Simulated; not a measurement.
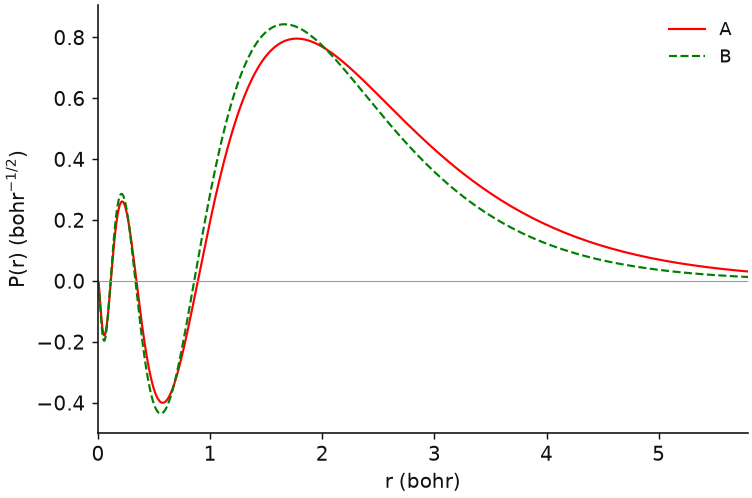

Two nuclei with the same 54 electrons, [Xe], were computed: Ba²⁺; Cs⁺. All numbers are computed, not measured: scalar-relativistic Kohn-Sham, LDA (Slater exchange, Perdew-Wang correlation), spin-polarised, spherical densities, finite nucleus (the in-house radial solver).

The plot shows P(r) = r R(r) of the 5p down orbital in both runs (large components where relativistic).

### Assign A and B.

A is Cs⁺ (⟨r⟩ = 2.07 bohr, eigenvalue −18.8 eV); B is Ba²⁺ (⟨r⟩ = 1.89 bohr, eigenvalue −31.1 eV). The larger nuclear charge pulls the orbital in.

Of two timed runs behind this, the shorter took 9.9 s of wall time and the longer 14 s, on one thread (processor not recorded).
